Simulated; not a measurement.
# TiB4: one candidate of a structure search, part 2 of 3

Where does this trial cell of TiB4 go when cell and atoms are let free?

DFT PBE, scalar-relativistic, plane waves, PAW.

### Step 3. A loose first relaxation

Contents of input.yaml:

```yaml
crystal:
  lattice:
    - [3.81441922, 0.0, 0.0]
    - [0.0, 3.81441922, 0.0]
    - [0.0, 0.0, 3.81441922]
  atoms:
    - { symbol: Ti, position: [0.0, 0.0, 0.0] }
    - { symbol: B, position: [0.5, 0.0, 0.0] }
    - { symbol: B, position: [0.0, 0.5, 0.0] }
    - { symbol: B, position: [0.0, 0.0, 0.5] }
    - { symbol: B, position: [0.5, 0.5, 0.5] }
basis:
  ecutwfc: 420
kpoints:
  mp_grid: { grid: [4, 4, 4] }
hamiltonian:
  xc: pbe
scf:
  occupations: { method: gaussian, width: 0.1 }
  lower_state_search: "off"
output:
  forces: true
  stress: true
  eigenvalues: true
relax:
  adjacent_minimum: "off"
  f_tol: 0.04
  max_steps: 70
  cell: { stress_tol: 0.4 }
```

Launch:

```bash
$ dft run input.yaml --threads 1 --pin off --max-ram 2560MiB --backend cpu --events-out ev --progress --plain --runs-dir out
```

The log of the run:

```text
Warning: RAYON_NUM_THREADS=1 ignored (pool sized by the plan → 1); use --threads N
Engine: dft, aarch64-unknown-linux-gnu
Pseudopotentials: kind: paw
Pseudopotential: Ti, paw, valence charge 12, recommended cutoff 420 eV (normal), Ti.paw
Pseudopotential: B, paw, valence charge 3, recommended cutoff 420 eV (normal), B.paw
Functional definition: PBE
  parameter kappa = 0.804
  parameter beta = 0.06672455060314922
  exchange = pbe_x(kappa = kappa, mu = beta*pi^2/3)
  correlation = pbe_c(beta = beta)
Crystal: 5 atoms, lattice volume = 55.499 Å³
Basis set: ecut = 420 eV, 1045 PW (Γ), exchange–correlation on 54×54×54 points (8 copies of the dense FFT grid, shifted against one another)
Bands: 17, of which v1, the nominal top of the filled ones, is band 12 counted from 1 (11 counted from 0)
Symmetry: 48 space group operations
Space group: Pm-3m (ITA 221), of the structure as read, at distance tolerance 3.8e-5 Å
k-points: 10 of 64
Non-local potential: Ti, projectors of the file, l = 0: 3, l = 1: 2, l = 2: 3, l = 3: 1
Non-local potential: B, projectors of the file, l = 0: 2, l = 1: 2, l = 2: 1
PAW form: soft (Blöchl's): semilocal exchange-correlation on the pseudo side does not see the compensation charge
PAW one-centre angular grid: Ti, 590 points (default); XC on 64 Gauss nodes
PAW one-centre angular grid: B, 110 points (default); XC on 64 Gauss nodes
Initial density: superposition of atomic densities (neutral atoms: chi_scale 0, normalization atom), corrected by the library's trained network
Initial wavefunctions: pseudopotential atomic-orbital guess
Functional: x = pbe(κ = 0.804, μ = 0.2195149727645171), c = pbe(β = 0.06672455060314922)
SCF iter   1: F=—  HF=-3109.625966 eV  |F-HF|=—  |Δ(HF+E_count)|=         —  Δρ=1.12e-2  dr2=1.24e-1  ethr=1.77e-3  ⟨swp⟩=4.6  Hψ=764  notcnv=0
preconditioner: auto → Resta (q_TF=auto, 2.373 Å⁻¹)  ε∞=12.2  [insulator: Δε(μ)=0.175 eV  Ē_g=5.966 eV  σ=0.100 eV  W_gap=0.75  n_scr=18 (ndim 8)  ℏωp=19.9 eV  f_vac=0.000  D(μ)=3.77/eV (n_scr^D=32)  ε∞_Penn≈12.2]
SCF iter   2: F=—  HF=-3109.606817 eV  |F-HF|=—  |Δ(HF+E_count)|=   1.91e-2  Δρ=5.06e-3  dr2=1.85e-2  ethr=5.16e-4  ⟨swp⟩=2.0  Hψ=274  notcnv=0  defer=2
SCF iter   3: F=—  HF=-3109.605086 eV  |F-HF|=—  |Δ(HF+E_count)|=   1.73e-3  Δρ=1.31e-3  dr2=3.83e-4  ethr=7.71e-5  ⟨swp⟩=1.5  Hψ=176  notcnv=0  defer=4
SCF iter   4: F=—  HF=-3109.605130 eV  |F-HF|=—  |Δ(HF+E_count)|=   4.41e-5  Δρ=3.14e-4  dr2=3.42e-5  ethr=1.59e-6  ⟨swp⟩=1.2  Hψ=168  notcnv=0  defer=4
SCF iter   5: F=—  HF=-3109.605122 eV  |F-HF|=—  |Δ(HF+E_count)|=   7.94e-6  Δρ=4.68e-5  dr2=1.11e-6  ethr=1.43e-7  ⟨swp⟩=2.6  Hψ=278  notcnv=0  defer=4
SCF iter   6: F=-3109.605123 eV  HF=-3109.605123 eV  |F-HF|=6.96e-9  |Δ(HF+E_count)|=   1.74e-7  Δρ=6.75e-6  dr2=1.78e-8  ethr=4.17e-10  ⟨swp⟩=5.7  Hψ=727  notcnv=0
SCF 1 converged in 6 iterations: F = -3109.605123 eV  dr2 = 1.78e-8
relax step   1: F+E_penalty+E_count = -3109.60512260 eV  Δ(F+E_penalty+E_count) = +0.000e0 eV  max|allowed force component| = 3.063e-30 eV/Å  Δτ_max = 0.0000 Å  P = +22.221 GPa  Ω = 55.499 Å³  (6 SCF iters, dr2 threshold 1.00e-7 eV, accepted)
Crystal: 5 atoms, lattice volume = 60.891 Å³
Basis set: ecut = 420 eV, 1213 PW (Γ), exchange–correlation on 54×54×54 points (8 copies of the dense FFT grid, shifted against one another)
Initial density: handed on by an earlier stage of this run
Initial wavefunctions: those handed on with the density
SCF iter   1: F=—  HF=-3110.361348 eV  |F-HF|=—  |Δ(HF+E_count)|=         —  Δρ=2.74e-2  dr2=1.20e0  ethr=3.10e-3  ⟨swp⟩=4.6  Hψ=783  notcnv=0
preconditioner: auto → Kerker (q_TF=auto, 2.336 Å⁻¹)  [metal: Δε(μ)=0.059 eV  Ē_g=5.543 eV  σ=0.100 eV  W_gap=0.30  n_scr=18 (ndim 8)  ℏωp=19.0 eV  f_vac=0.000  D(μ)=5.86/eV (n_scr^D=80)]
SCF iter   2: F=—  HF=-3110.218425 eV  |F-HF|=—  |Δ(HF+E_count)|=   1.43e-1  Δρ=1.33e-2  dr2=3.17e-1  ethr=3.10e-3  ⟨swp⟩=1.9  Hψ=281  notcnv=0  defer=1
SCF iter   3: F=—  HF=-3110.174813 eV  |F-HF|=—  |Δ(HF+E_count)|=   4.36e-2  Δρ=3.46e-3  dr2=1.15e-2  ethr=1.32e-3  ⟨swp⟩=2.0  Hψ=215  notcnv=0  defer=1
SCF iter   4: F=—  HF=-3110.173568 eV  |F-HF|=—  |Δ(HF+E_count)|=   1.24e-3  Δρ=1.01e-3  dr2=5.56e-4  ethr=4.81e-5  ⟨swp⟩=1.5  Hψ=232  notcnv=0  defer=3
SCF iter   5: F=—  HF=-3110.173663 eV  |F-HF|=—  |Δ(HF+E_count)|=   9.43e-5  Δρ=3.30e-4  dr2=1.91e-4  ethr=2.32e-6  ⟨swp⟩=2.6  Hψ=245  notcnv=0  defer=3
SCF iter   6: F=—  HF=-3110.173675 eV  |F-HF|=—  |Δ(HF+E_count)|=   1.26e-5  Δρ=6.12e-5  dr2=3.96e-6  ethr=7.98e-7  ⟨swp⟩=1.7  Hψ=187  notcnv=0  defer=3
SCF iter   7: F=-3110.173676 eV  HF=-3110.173676 eV  |F-HF|=3.46e-8  |Δ(HF+E_count)|=   4.86e-7  Δρ=9.95e-6  dr2=5.62e-8  ethr=2.08e-9  ⟨swp⟩=5.6  Hψ=789  notcnv=0
SCF 2 converged in 7 iterations: F = -3110.173676 eV  dr2 = 5.62e-8
relax step   2: F+E_penalty+E_count = -3110.17367567 eV  Δ(F+E_penalty+E_count) = -5.686e-1 eV  max|allowed force component| = 4.803e-31 eV/Å  Δτ_max = 0.0000 Å  P = +12.927 GPa  Ω = 60.891 Å³  energy of the carried Pulay correction = -3.913e-3 eV  (7 SCF iters, dr2 threshold 5.00e-7 eV, accepted)
Crystal: 5 atoms, lattice volume = 69.940 Å³
Basis set: ecut = 420 eV, 1357 PW (Γ), exchange–correlation on 54×54×54 points (8 copies of the dense FFT grid, shifted against one another)
SCF iter   1: F=—  HF=-3110.870519 eV  |F-HF|=—  |Δ(HF+E_count)|=         —  Δρ=3.05e-2  dr2=1.79e0  ethr=3.10e-3  ⟨swp⟩=4.8  Hψ=815  notcnv=0
preconditioner: auto → Kerker (q_TF=auto, 2.283 Å⁻¹)  [metal: Δε(μ)=0.097 eV  Ē_g=5.096 eV  σ=0.100 eV  W_gap=0.42  n_scr=18 (ndim 8)  ℏωp=17.8 eV  f_vac=0.000  D(μ)=4.90/eV (n_scr^D=56)]
SCF iter   2: F=—  HF=-3110.667905 eV  |F-HF|=—  |Δ(HF+E_count)|=   2.03e-1  Δρ=1.48e-2  dr2=4.89e-1  ethr=3.10e-3  ⟨swp⟩=2.0  Hψ=286  notcnv=0  defer=3
preconditioner: auto → Resta (q_TF=auto, 2.283 Å⁻¹)  ε∞=13.1  [insulator: Δε(μ)=0.112 eV  Ē_g=5.098 eV  σ=0.100 eV  W_gap=0.56  n_scr=18 (ndim 8)  ℏωp=17.8 eV  f_vac=0.000  D(μ)=6.12/eV (n_scr^D=80)  ε∞_Penn≈13.1]
SCF iter   3: F=—  HF=-3110.589822 eV  |F-HF|=—  |Δ(HF+E_count)|=   7.81e-2  Δρ=2.44e-3  dr2=3.74e-3  ethr=2.04e-3  ⟨swp⟩=2.1  Hψ=224  notcnv=0  defer=3
SCF iter   4: F=—  HF=-3110.589986 eV  |F-HF|=—  |Δ(HF+E_count)|=   1.63e-4  Δρ=1.11e-3  dr2=7.02e-4  ethr=1.56e-5  ⟨swp⟩=2.5  Hψ=346  notcnv=0  defer=4
SCF iter   5: F=—  HF=-3110.590237 eV  |F-HF|=—  |Δ(HF+E_count)|=   2.52e-4  Δρ=2.51e-4  dr2=9.20e-5  ethr=2.92e-6  ⟨swp⟩=2.4  Hψ=229  notcnv=0  defer=4
SCF iter   6: F=—  HF=-3110.590360 eV  |F-HF|=—  |Δ(HF+E_count)|=   1.23e-4  Δρ=5.71e-5  dr2=3.93e-6  ethr=3.83e-7  ⟨swp⟩=2.0  Hψ=228  notcnv=0  defer=4
SCF iter   7: F=-3110.590361 eV  HF=-3110.590361 eV  |F-HF|=4.51e-8  |Δ(HF+E_count)|=   1.43e-6  Δρ=1.28e-5  dr2=1.70e-7  ethr=2.08e-9  ⟨swp⟩=6.3  Hψ=836  notcnv=0
SCF 3 converged in 7 iterations: F = -3110.590361 eV  dr2 = 1.70e-7
relax step   3: F+E_penalty+E_count = -3110.59036132 eV  Δ(F+E_penalty+E_count) = -4.167e-1 eV  max|allowed force component| = 2.845e-31 eV/Å  Δτ_max = 0.0000 Å  P = +2.553 GPa  Ω = 69.940 Å³  energy of the carried Pulay correction = -9.728e-3 eV  (7 SCF iters, dr2 threshold 5.00e-7 eV, accepted)
Crystal: 5 atoms, lattice volume = 73.615 Å³
Basis set: ecut = 420 eV, 1419 PW (Γ), exchange–correlation on 54×54×54 points (8 copies of the dense FFT grid, shifted against one another)
iter 1 solved again at ethr=8.70e-4 eV; its pass at ethr=3.10e-3 eV (dr2=2.09e-1 eV) is discarded
SCF iter   1: F=—  HF=-3110.647579 eV  |F-HF|=—  |Δ(HF+E_count)|=         —  Δρ=1.02e-2  dr2=2.09e-1  ethr=8.70e-4  ⟨swp⟩=1.0  Hψ=1134  notcnv=0
preconditioner: auto → Kerker (q_TF=auto, 2.263 Å⁻¹)  [metal: Δε(μ)=0.088 eV  Ē_g=4.974 eV  σ=0.100 eV  W_gap=0.46  n_scr=18 (ndim 8)  ℏωp=17.3 eV  f_vac=0.000  D(μ)=4.92/eV (n_scr^D=56)]
SCF iter   2: F=—  HF=-3110.623459 eV  |F-HF|=—  |Δ(HF+E_count)|=   2.41e-2  Δρ=4.69e-3  dr2=5.17e-2  ethr=8.70e-4  ⟨swp⟩=1.9  Hψ=208  notcnv=0
preconditioner: auto → Resta (q_TF=auto, 2.263 Å⁻¹)  ε∞=13.1  [insulator: Δε(μ)=0.102 eV  Ē_g=4.973 eV  σ=0.100 eV  W_gap=0.50  n_scr=18 (ndim 8)  ℏωp=17.3 eV  f_vac=0.000  D(μ)=5.56/eV (n_scr^D=80)  ε∞_Penn≈13.1]
SCF iter   3: F=—  HF=-3110.615652 eV  |F-HF|=—  |Δ(HF+E_count)|=   7.81e-3  Δρ=6.69e-4  dr2=2.50e-4  ethr=2.15e-4  ⟨swp⟩=2.0  Hψ=205  notcnv=0
SCF iter   4: F=—  HF=-3110.615936 eV  |F-HF|=—  |Δ(HF+E_count)|=   2.85e-4  Δρ=3.25e-4  dr2=6.19e-5  ethr=1.04e-6  ⟨swp⟩=2.1  Hψ=263  notcnv=0
SCF iter   5: F=—  HF=-3110.615958 eV  |F-HF|=—  |Δ(HF+E_count)|=   2.20e-5  Δρ=1.03e-4  dr2=1.50e-5  ethr=2.58e-7  ⟨swp⟩=2.2  Hψ=242  notcnv=0
SCF iter   6: F=-3110.615958 eV  HF=-3110.615958 eV  |F-HF|=1.58e-8  |Δ(HF+E_count)|=   4.12e-7  Δρ=1.52e-5  dr2=2.70e-7  ethr=2.08e-9  ⟨swp⟩=4.4  Hψ=777  notcnv=0
SCF 4 converged in 6 iterations: F = -3110.615958 eV  dr2 = 2.70e-7
relax step   4: F+E_penalty+E_count = -3110.61595788 eV  Δ(F+E_penalty+E_count) = -2.560e-2 eV  max|allowed force component| = 4.322e-30 eV/Å  Δτ_max = 0.0000 Å  P = -0.089 GPa  Ω = 73.615 Å³  energy of the carried Pulay correction = -1.186e-2 eV  (6 SCF iters, dr2 threshold 5.00e-7 eV, accepted)
Basis set: ecut = 420 eV, 1419 PW (Γ), exchange–correlation on 60×60×60 points (8 copies of the dense FFT grid, shifted against one another)
Initial wavefunctions: pseudopotential atomic-orbital guess (no wavefunctions were taken with the density)
iter 1 solved again at ethr=3.20e-7 eV; its pass at ethr=3.10e-3 eV (dr2=7.68e-5 eV) is discarded
SCF iter   1: F=—  HF=-3110.658013 eV  |F-HF|=—  |Δ(HF+E_count)|=         —  Δρ=7.16e-4  dr2=4.43e-5  ethr=3.20e-7  ⟨swp⟩=2.9  Hψ=1133  notcnv=0
preconditioner: auto → Kerker (q_TF=auto, 2.263 Å⁻¹)  [metal: Δε(μ)=0.071 eV  Ē_g=4.977 eV  σ=0.100 eV  W_gap=0.38  n_scr=18 (ndim 8)  ℏωp=17.3 eV  f_vac=0.000  D(μ)=6.31/eV (n_scr^D=80)]
SCF iter   2: F=—  HF=-3110.658436 eV  |F-HF|=—  |Δ(HF+E_count)|=   4.24e-4  Δρ=3.81e-4  dr2=1.70e-5  ethr=1.84e-7  ⟨swp⟩=2.0  Hψ=291  notcnv=0
SCF iter   3: F=—  HF=-3110.658574 eV  |F-HF|=—  |Δ(HF+E_count)|=   1.37e-4  Δρ=4.16e-5  dr2=5.82e-7  ethr=7.10e-8  ⟨swp⟩=2.0  Hψ=293  notcnv=0
SCF iter   4: F=—  HF=-3110.658575 eV  |F-HF|=—  |Δ(HF+E_count)|=   1.29e-6  Δρ=1.49e-5  dr2=7.22e-8  ethr=2.43e-9  ⟨swp⟩=2.7  Hψ=270  notcnv=0
iter 5 did not close the SCF: its close was put off for the readings that it lacked (scf_convergence_deferred on its scf_iter line)
SCF iter   5: F=-3110.658575 eV  HF=-3110.658575 eV  |F-HF|=6.58e-10  |Δ(HF+E_count)|=   1.12e-7  Δρ=1.12e-6  dr2=1.07e-9  ethr=3.01e-10  ⟨swp⟩=2.0  Hψ=251  notcnv=0
SCF iter   6: F=-3110.658575 eV  HF=-3110.658575 eV  |F-HF|=5.82e-11  |Δ(HF+E_count)|=  6.58e-10  Δρ=4.68e-7  dr2=2.16e-10  ethr=4.47e-12  ⟨swp⟩=2.0  Hψ=547  notcnv=0
SCF 5 converged in 6 iterations: F = -3110.658575 eV  dr2 = 2.16e-10
relax step   5: F+E_penalty+E_count = -3110.65857496 eV  Δ(F+E_penalty+E_count) = -4.262e-2 eV  max|allowed force component| = 2.413e-30 eV/Å  Δτ_max = 0.0000 Å  P = +0.622 GPa  Ω = 73.615 Å³  stress off target by 6.22e-1 GPa  SCF on the basis re-selected at this cell (its energy is not comparable with the rows above)  (6 SCF iters)
basis re-selected at this cell: Δ(F+E_penalty+E_count) = -4.262e-2 eV, ΔP = +0.711 GPa vs the last step (what re-selecting the basis moved, of the pressure what is left beyond the Pulay correction that the steps carried, after the strain that the cell walked since its last selection, with what the two solves' SCF thresholds leave and, on support functions, any second-order correction that the steps lacked; it is no measure of the basis error at this ecutwfc). The dense FFT grid was sized anew with the basis: this SCF ran on 30×30×30 points, the steps before it on 27×27×27, so part of this shift can come from that change (see relax.cell in the input reference). This SCF's stress stands 6.22e-1 GPa from its target on what of the cell is left free (relax.cell.stress_tol is 4.00e-1 GPa) and its largest allowed force component is 2.41e-30 eV/Å (relax.f_tol is 4.00e-2 eV/Å): not within both, so this SCF does not close the relaxation
Crystal: 5 atoms, lattice volume = 74.623 Å³
iter 1 solved again at ethr=5.35e-5 eV; its pass at ethr=3.10e-3 eV (dr2=1.28e-2 eV) is discarded
SCF iter   1: F=—  HF=-3110.661572 eV  |F-HF|=—  |Δ(HF+E_count)|=         —  Δρ=2.46e-3  dr2=1.22e-2  ethr=5.35e-5  ⟨swp⟩=1.0  Hψ=887  notcnv=0
preconditioner: auto → Resta (q_TF=auto, 2.258 Å⁻¹)  ε∞=13.1  [insulator: Δε(μ)=0.123 eV  Ē_g=4.941 eV  σ=0.100 eV  W_gap=0.61  n_scr=18 (ndim 8)  ℏωp=17.2 eV  f_vac=0.000  D(μ)=5.30/eV (n_scr^D=56)  ε∞_Penn≈13.1]
SCF iter   2: F=—  HF=-3110.660138 eV  |F-HF|=—  |Δ(HF+E_count)|=   1.43e-3  Δρ=9.74e-4  dr2=2.25e-3  ethr=5.10e-5  ⟨swp⟩=1.1  Hψ=171  notcnv=0
SCF iter   3: F=—  HF=-3110.659800 eV  |F-HF|=—  |Δ(HF+E_count)|=   3.38e-4  Δρ=1.67e-4  dr2=2.56e-5  ethr=9.37e-6  ⟨swp⟩=1.5  Hψ=178  notcnv=0
SCF iter   4: F=—  HF=-3110.659782 eV  |F-HF|=—  |Δ(HF+E_count)|=   1.75e-5  Δρ=7.78e-5  dr2=3.66e-6  ethr=1.07e-7  ⟨swp⟩=2.0  Hψ=240  notcnv=0
iter 5 did not close the SCF: its close was put off for the readings that it lacked (scf_convergence_deferred on its scf_iter line)
SCF iter   5: F=-3110.659783 eV  HF=-3110.659783 eV  |F-HF|=1.04e-8  |Δ(HF+E_count)|=   1.08e-6  Δρ=1.19e-5  dr2=1.83e-7  ethr=1.52e-8  ⟨swp⟩=2.5  Hψ=248  notcnv=0
SCF iter   6: F=-3110.659783 eV  HF=-3110.659783 eV  |F-HF|=6.92e-9  |Δ(HF+E_count)|=   8.63e-8  Δρ=2.99e-6  dr2=6.86e-9  ethr=7.61e-10  ⟨swp⟩=2.6  Hψ=587  notcnv=0
SCF 6 converged in 6 iterations: F = -3110.659783 eV  dr2 = 6.86e-9
relax step   6: F+E_penalty+E_count = -3110.65978333 eV  Δ(F+E_penalty+E_count) = -1.208e-3 eV  max|allowed force component| = 4.569e-31 eV/Å  Δτ_max = 0.0000 Å  P = -0.048 GPa  Ω = 74.623 Å³  energy of the carried Pulay correction = -6.184e-4 eV  (6 SCF iters, dr2 threshold 5.00e-7 eV, accepted)
iter 1 solved again at ethr=1.10e-7 eV; its pass at ethr=3.10e-3 eV (dr2=2.64e-5 eV) is discarded
SCF iter   1: F=—  HF=-3110.660369 eV  |F-HF|=—  |Δ(HF+E_count)|=         —  Δρ=6.67e-5  dr2=1.11e-7  ethr=1.10e-7  ⟨swp⟩=2.9  Hψ=1169  notcnv=0
preconditioner: auto → Resta (q_TF=auto, 2.258 Å⁻¹)  ε∞=13.1  [insulator: Δε(μ)=0.104 eV  Ē_g=4.942 eV  σ=0.100 eV  W_gap=0.54  n_scr=18 (ndim 8)  ℏωp=17.2 eV  f_vac=0.000  D(μ)=5.72/eV (n_scr^D=80)  ε∞_Penn≈13.1]
SCF iter   2: F=—  HF=-3110.660373 eV  |F-HF|=—  |Δ(HF+E_count)|=   4.07e-6  Δρ=3.38e-5  dr2=2.66e-8  ethr=4.61e-10  ⟨swp⟩=2.3  Hψ=286  notcnv=0
iter 3 did not close the SCF: its close was put off for the readings that it lacked (scf_convergence_deferred on its scf_iter line)
SCF iter   3: F=-3110.660380 eV  HF=-3110.660380 eV  |F-HF|=6.12e-8  |Δ(HF+E_count)|=   7.19e-6  Δρ=3.45e-6  dr2=1.65e-9  ethr=1.11e-10  ⟨swp⟩=2.0  Hψ=246  notcnv=0
iter 4 did not close the SCF: its close was put off for the readings that it lacked (scf_convergence_deferred on its scf_iter line)
SCF iter   4: F=-3110.660380 eV  HF=-3110.660380 eV  |F-HF|=1.16e-9  |Δ(HF+E_count)|=   6.08e-8  Δρ=6.01e-7  dr2=2.19e-10  ethr=6.89e-12  ⟨swp⟩=2.0  Hψ=245  notcnv=0
iter 5 did not close the SCF: its close was put off for the readings that it lacked (scf_convergence_deferred on its scf_iter line)
SCF iter   5: F=-3110.660380 eV  HF=-3110.660380 eV  |F-HF|=5.46e-12  |Δ(HF+E_count)|=   1.20e-9  Δρ=1.07e-7  dr2=5.67e-12  ethr=1.00e-12  ⟨swp⟩=2.0  Hψ=239  notcnv=0
SCF iter   6: F=-3110.660380 eV  HF=-3110.660380 eV  |F-HF|=9.09e-13  |Δ(HF+E_count)|=  7.28e-12  Δρ=3.34e-8  dr2=4.28e-13  ethr=1.00e-12  ⟨swp⟩=1.1  Hψ=381  notcnv=0
SCF 7 converged in 6 iterations: F = -3110.660380 eV  dr2 = 4.28e-13
relax step   7: F+E_penalty+E_count = -3110.66038003 eV  Δ(F+E_penalty+E_count) = -5.967e-4 eV  max|allowed force component| = 1.042e-30 eV/Å  Δτ_max = 0.0000 Å  P = -0.057 GPa  Ω = 74.623 Å³  stress off target by 5.68e-2 GPa  SCF on the basis re-selected at this cell (its energy is not comparable with the rows above)  (6 SCF iters)
basis re-selected at this cell: Δ(F+E_penalty+E_count) = -5.967e-4 eV, ΔP = -0.009 GPa vs the last step (what re-selecting the basis moved, of the pressure what is left beyond the Pulay correction that the steps carried, after the strain that the cell walked since its last selection, with what the two solves' SCF thresholds leave and, on support functions, any second-order correction that the steps lacked; it is no measure of the basis error at this ecutwfc). This SCF's stress stands 5.68e-2 GPa from its target on what of the cell is left free (relax.cell.stress_tol is 4.00e-1 GPa) and its largest allowed force component is 1.04e-30 eV/Å (relax.f_tol is 4.00e-2 eV/Å): within both
SCF converged after 6 iterations
Free energy (F): -3110.660380 eV
Harris-Foulkes:  -3110.660380 eV  (|F-HF|=9.09e-13)
Internal energy: -3110.631789 eV  (E = F + TS)
E sigma→0 (E₀):  -3110.646084 eV
Entropy (-TS):   -0.028591 eV (-5.718 meV/atom)
Fermi energy:    4.579886 eV
--- Per-component energies (eV) ---
  E_band       = -235.600392
  E_kinetic    = 422.502203
  E_local      = -1538.683559  (includes V_loc(G=0)·N_el)
  E_nonlocal   = 70.180421
  E_hartree    = 624.301012
  E_xc         = -211.443173
  E_vxc        = -255.273959  (∫ρ·V_xc dr)
  E_paw        = -1362.331396  (= ΣΔE_a)
  E_vpaw       = -182.927605  (= ΣTr[D̂ρ^β])
  E_aug_tail   = 0.000109  (compensation charges beyond the density's cutoff)
  E_ewald      = -1115.157405
  E_smearing   = -0.028591  (= −TS)
  E_closure    = 0.000000  (closes the sum)
  Σ components = -3110.660380   (vs F -3110.660380, Δ=0.00e0)
--- Forces (eV/Å), atoms counted from 1 ---
  atom   1  Ti     0.00000000    -0.00000000    -0.00000000
  atom   2  B      0.00000000     0.00000000     0.00000000
  atom   3  B      0.00000000     0.00000000     0.00000000
  atom   4  B      0.00000000     0.00000000     0.00000000
  atom   5  B     -0.00000000    -0.00000000     0.00000000
  max |Σ_I F_I| component: 5.42e-31 eV/Å
--- Stress (GPa, compression-positive) ---
       -0.056843      -0.000000      -0.000000
       -0.000000      -0.056843      -0.000000
       -0.000000      -0.000000      -0.056843
  P = ⅓ Tr σ = -0.0568 GPa (-0.568 kbar)
--- Band table (eV; the first three rows and the last of 10) ---
  k-point 0: bands = ["-50.4675", "-26.8785", "-26.8785", "-26.8785", "-4.0007", "0.4034", "0.4034", "2.3977", "3.3472", "3.3472", "3.3472", "6.8282", "6.8282", "6.8282", "7.8477", "7.8477", "7.8477"]
  k-point 1: bands = ["-50.4675", "-26.8791", "-26.8779", "-26.8779", "-3.5351", "-0.3902", "0.4998", "1.9208", "3.5728", "3.5728", "4.2168", "5.7417", "5.7417", "6.8637", "7.0081", "7.2115", "7.8406"]
  k-point 2: bands = ["-50.4676", "-26.8797", "-26.8773", "-26.8773", "-2.4145", "-1.9816", "0.6038", "2.7370", "3.3666", "3.9404", "3.9404", "4.9680", "4.9680", "6.6482", "6.8998", "7.4082", "7.8186"]
  k-point 9: bands = ["-50.4680", "-26.8770", "-26.8770", "-26.8770", "0.5877", "0.5877", "0.5877", "0.6728", "1.6398", "1.6398", "1.6398", "2.1625", "3.6343", "3.6343", "7.9404", "7.9404", "7.9404"]
--- Relaxed structure (5 steps of the walk, 5 accepted, 2 SCFs on fresh bases) ---
  F+E_penalty+E_count = -3110.66038003 eV   max|allowed force component| = 1.042e-30 eV/Å   (the final SCF, on the basis selected at the relaxed cell)
  cell:  # Å, volume = 74.6230 Å³
    - [4.210085673711335, 4.7626642583076015e-33, -1.1555579666323413e-33]
    - [4.7626642583076015e-33, 4.210085673711335, -1.2839532962581572e-34]
    - [-1.1555579666323413e-33, -1.2839532962581572e-34, 4.210085673711335]
  atoms:
    - { symbol: Ti, position: [3.904620173499464e-34, -1.2790997120078906e-34, 4.039262248447668e-35] }
    - { symbol: B, position: [0.5, 4.0392622484491246e-35, -2.692841498964923e-35] }
    - { symbol: B, position: [-5.015417291821967e-34, 0.5, -2.6928414989649206e-35] }
    - { symbol: B, position: [-5.015417291821825e-34, 4.03926224844893e-35, 0.5] }
    - { symbol: B, position: [0.5, 0.5, 0.5] }
```

Run time: 7.3 s. Hardware: 1 thread of Arm Neoverse V1, shared host; peak memory 0.31 GiB.

Step by step:

```csv
step,energy from step 1 (eV/cell),largest force component (eV/Å),pressure (GPa),volume (Å³)
1,0.0000,0.0000,22.22,55.50
2,-0.5686,0.0000,12.93,60.89
3,-0.9852,0.0000,2.55,69.94
4,-1.0108,0.0000,-0.09,73.62
5,-1.0535,0.0000,0.62,73.62
6,-1.0547,0.0000,-0.05,74.62
7,-1.0553,0.0000,-0.06,74.62
```

Step 1 is the start. Steps 5, 7 each repeat the geometry before them on a plane-wave basis chosen anew, so the energy can jump there without any move.

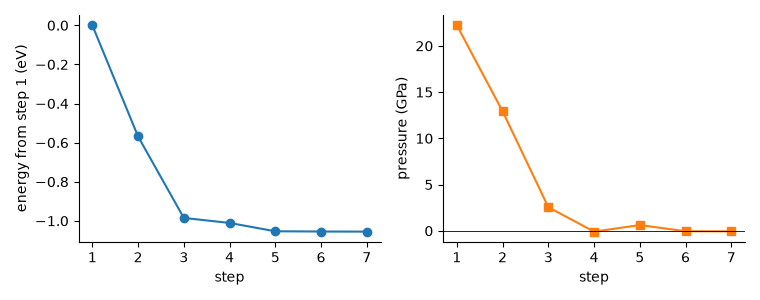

Energy and pressure along the relaxation.

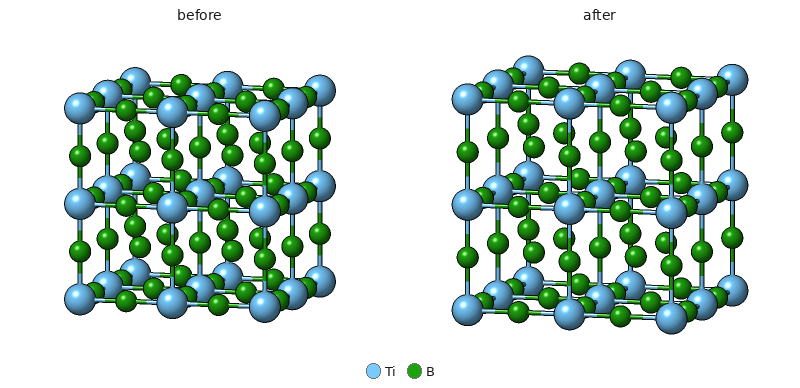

Before and after, at one scale.

|  | before | after | change |
| --- | --- | --- | --- |
| a (Å) | 3.814 | 4.210 | +10.4 % |
| b (Å) | 3.814 | 4.210 | +10.4 % |
| c (Å) | 3.814 | 4.210 | +10.4 % |
| volume (Å³/atom) | 11.10 | 14.92 | +34.5 % |
| shortest distance (Å) | 1.907 | 2.105 | +10.4 % |
| space group (0.01 Å) | Pm-3m | Pm-3m | same |

Forces and stress were held to the start's 48 operations: a distortion of lower symmetry was not tested.

[end of part 2 of 3]
